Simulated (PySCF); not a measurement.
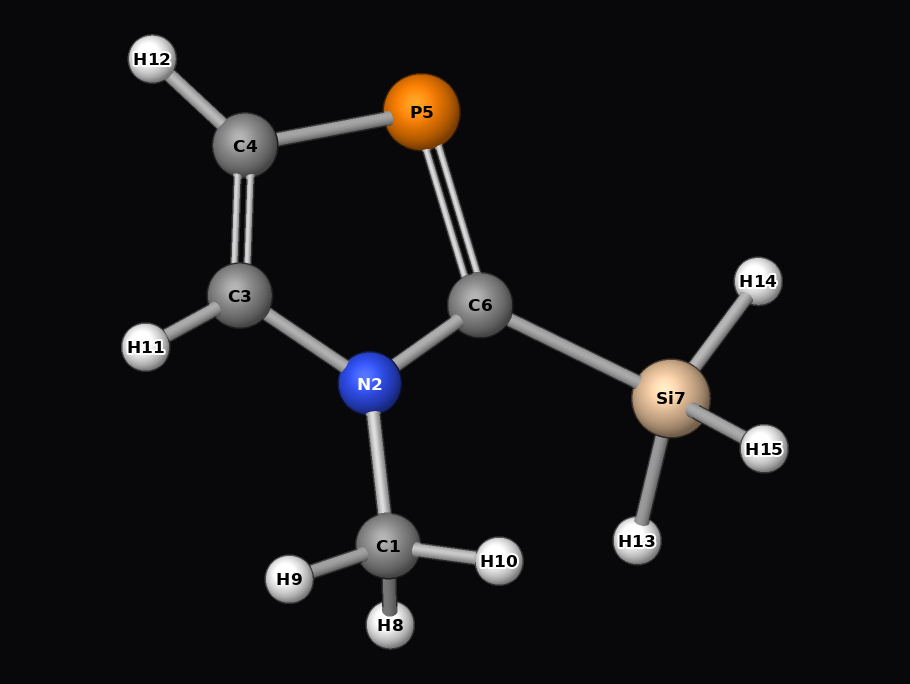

The questions are on isotropic NMR shieldings of the H atoms. The computed structure is the end point of a GFN2-xTB optimisation. No frequency run is at hand to confirm it as a minimum. Properties computed with GIAO PBE0/pcSseg-1 NMR shielding, non-relativistic, gas phase (PySCF 2.14.0).

> Which H atom is the most shielded (lowest chemical shift)?

H9 (27.73 ppm).

> Which H atom is the least shielded (highest chemical shift)?

H11 (24.02 ppm).

> How wide is the range of H shifts?

3.71 ppm.

Give the isotropic NMR shieldings of the H atoms atom by atom.

| atom | σ (ppm) |
| --- | --- |
| H8 | 27.64 |
| H9 | 27.73 |
| H10 | 27.60 |
| H11 | 24.02 |
| H12 | 24.30 |
| H13 | 26.96 |
| H14 | 27.10 |
| H15 | 26.92 |

The geometry is semi-empirical. Around P, Si such bond lengths and angles can be off by a tenth of an ångström or more and by several degrees, and values that hang on the shape move with them.

Time and hardware: the PBE0/pcSseg-1 NMR shielding run behind this (15 atoms in its input) took 21 s of wall time on one thread (processor not recorded).
